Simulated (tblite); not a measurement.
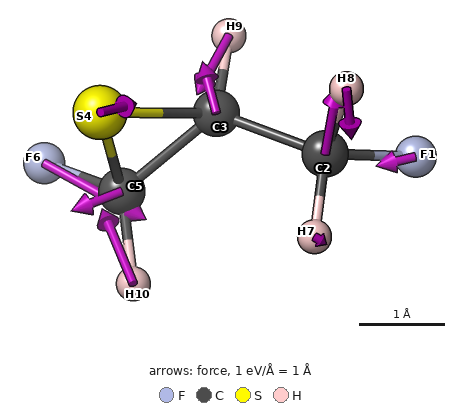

Starting geometry of C3H4F2S with the computed forces as purple arrows. Style: ball-and-stick. Shown at a tilt.

These are results of GFN2-xTB geometry optimisation, gas phase (tblite 0.8.0), not measurements. 

Q: What follows when this structure is relaxed?

A: It isn't relaxed: the largest force vector, on F6, is 1.58 eV/Å. The final displacements have little in common with the starting forces (cosine between the two patterns 0.29). The energy falls by 0.226 eV in 48 geometry steps. The atom that moves furthest after the best rigid fit is F1 (0.37 Å). By element the largest moves are F 0.37 Å, H 0.28 Å, C 0.14 Å, S 0.12 Å. Near-neighbour distances that change, for instance: C5–F6 1.386 → 1.346 Å, C3–S4 1.843 → 1.807 Å, C2–H8 1.121 → 1.095 Å, S4–C5 1.818 → 1.798 Å. Bond angles that change, for instance: C2–C3–S4 110.8° → 116.9°, F6–C5–H10 116.3° → 110.5°, C3–C2–H8 105.4° → 111.1°. Cost: 0.15 s on 1 thread of Intel(R) Xeon(R) 6975P-C (shared host).
